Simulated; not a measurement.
# CH2BNO: rigid scan of one bond length, by script

How does the energy of CH2BNO change as one bond is stretched? Aim: a rigid scan of one bond length, for CH2BNO, run from a script. SMILES: OC1=NB1.

All numbers are computed with an electronic-structure code through its Python package. Level of theory: r2SCAN/6-31G*.

## (1) The structure

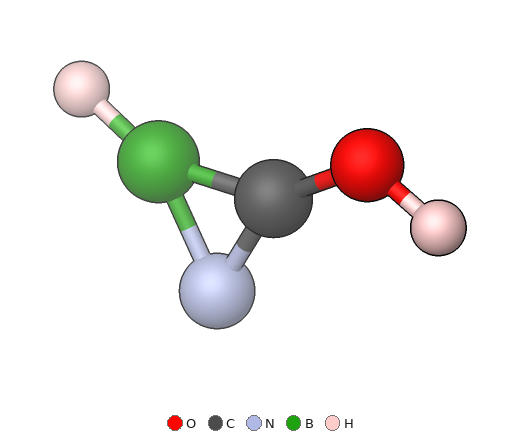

The starting structure, viewed from a chosen angle; oxygen red, carbon dark grey, nitrogen light blue, boron green, hydrogen pink.

The script holds or builds the structure itself.

## (2) The code

File scan.py:

```python
'''Stretching a bond of CH2BNO, the rest held rigid.'''

from dataclasses import dataclass

import dft as az
from ase import Atoms
import numpy as np


@dataclass(frozen=True)
class Settings:
    basis: str = '6-31G*'
    functional: str = 'r2scan'


cfg = Settings()


def main() -> None:
    atoms = Atoms(['O', 'C', 'N', 'B', 'H', 'H'], positions=[
        (0.737, 0.5499, -1.2568),
        (0.0231, -0.0459, -0.2293),
        (-0.7699, -1.0871, 0.2046),
        (-0.2766, -0.0613, 1.1782),
        (0.6783, 0.1869, -2.2156),
        (-0.3497, 0.3935, 2.2726),
    ])
    ch2bno = az.Crystal.molecule_from_ase(atoms)

    symbols = [site.symbol for site in ch2bno.cartesian_sites]
    start = np.array([site.position_ang for site in ch2bno.cartesian_sites])
    axis = (start[5] - start[3]) / np.linalg.norm(start[5] - start[3])
    moving = [5]
    lengths, energies = [1.01, 1.09, 1.19, 1.31, 1.48, 1.78, 2.14, 2.61], []
    for length in lengths:
        xyz = start.copy()
        xyz[moving] += (length - np.linalg.norm(start[5] - start[3])) * axis
        point = az.Crystal.molecule()
        for symbol, place in zip(symbols, xyz):
            point = point.atom(symbol, place.tolist())
        job = (
            point.calculation()
            .basis(gaussian=cfg.basis)
            .functional(cfg.functional)
            .spin('collinear')
        )
        r = job.run(threads=1).report
        energies.append(r['free_energy_ev'])
        print(f'r = {length:6.3f} A  E = {energies[-1]:.5f} eV  <S^2> = {abs(r["mean_field"]["state"]["spin_squared"]):.3f}')

    print('energy above the lowest point (eV):', [round(e - min(energies), 3) for e in energies])


if __name__ == '__main__':
    main()
```

## (3) The calls as engine input

The engine receives this input (first run):

```yaml
crystal:
  periodic: [false, false, false]
  atoms:
    - { symbol: O, position_ang: [0.737, 0.5499, -1.2568] }
    - { symbol: C, position_ang: [0.0231, -0.0459, -0.2293] }
    - { symbol: "N", position_ang: [-0.7699, -1.0871, 0.2046] }
    - { symbol: B, position_ang: [-0.2766, -0.0613, 1.1782] }
    - { symbol: H, position_ang: [0.6783, 0.1869, -2.2156] }
    - { symbol: H, position_ang: [-0.3387791673381484, 0.32555479213939653, 2.1091012412430863] }
basis:
  gaussian:
    orbitals: "6-31G*"
hamiltonian:
  xc: r2scan
magnetization:
  spin_polarized: true
```

## (4) The run

Launch:

```bash
$ python scan.py
```

Log:

```text
r =  1.010 A  E = -5277.23553 eV  <S^2> = 0.000
r =  1.090 A  E = -5277.63773 eV  <S^2> = 0.000
r =  1.190 A  E = -5277.77346 eV  <S^2> = 0.000
r =  1.310 A  E = -5277.60529 eV  <S^2> = 0.000
r =  1.480 A  E = -5277.05114 eV  <S^2> = 0.000
r =  1.780 A  E = -5275.80896 eV  <S^2> = 0.000
r =  2.140 A  E = -5274.43323 eV  <S^2> = 0.088
r =  2.610 A  E = -5273.57803 eV  <S^2> = 0.714
energy above the lowest point (eV): [0.538, 0.136, 0.0, 0.168, 0.722, 1.964, 3.34, 4.195]
```

Run time: 48 s. Hardware: 1 thread of Arm Neoverse V1, shared host; peak memory 0.24 GiB.

## (5) What changed from run to run

The engine's inputs for some of the other runs:

Run 4, against run 1:

```diff
@@ -9 +9 @@
-    - { symbol: H, position_ang: [-0.3387791673381484, 0.32555479213939653, 2.1091012412430863] }
+    - { symbol: H, position_ang: [-0.357248226943539, 0.4404621561411975, 2.385606560424201] }
```

Run 5, against run 1:

```diff
@@ -9 +9 @@
-    - { symbol: H, position_ang: [-0.3387791673381484, 0.32555479213939653, 2.1091012412430863] }
+    - { symbol: H, position_ang: [-0.3677140273865937, 0.5055763290755513, 2.542292907960166] }
```

Run 8, against run 1:

```diff
@@ -9 +9 @@
-    - { symbol: H, position_ang: [-0.3387791673381484, 0.32555479213939653, 2.1091012412430863] }
+    - { symbol: H, position_ang: [-0.43728081856689827, 0.9383940668156683, 3.583796276875698] }
```

Lines on the test bed's own set-up are left out of the output.

## (6) The engine's runs

The 8 runs, in the order started:

```tsv
run	distance (Å)	energy from run 3 (eV)	<S²>	SCF cycles	CPU time (s)
1	1.01	0.5379	0.00	18	3.8
2	1.09	0.1357	0.00	17	3.6
3	1.19	0.0000	0.00	17	3.7
4	1.31	0.1682	0.00	17	3.9
5	1.48	0.7223	0.00	18	4
6	1.78	1.9645	0.00	16	3.8
7	2.14	3.3402	0.09	45	15
8	2.61	4.1954	0.71	51	9.6
```

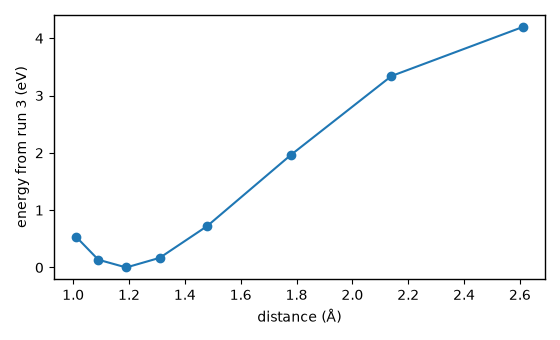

Energy against distance; lines join the points.

## (7) Results

| quantity | value |
| --- | --- |
| runs compared | 8 |
| range of energy | 4.195 eV |
| lowest point, distance (Å) | 1.19 |

**Reading.** The lowest point, at 1.19, lies inside the range. The ends stand 0.538 and 4.2 eV above it. The distance scanned is the script's pair 3, 5. <S²> moves from 0.00 to 0.71: along the scan the mean field breaks spin symmetry. The dearest, run 7 (distance 2.14), took some 4.2 times as long as run 2 (distance 1.09). Caveats:
- The rest of the molecule is held rigid at a force-field or estimated start geometry, and the basis set is modest; single-reference methods fail as a bond breaks.
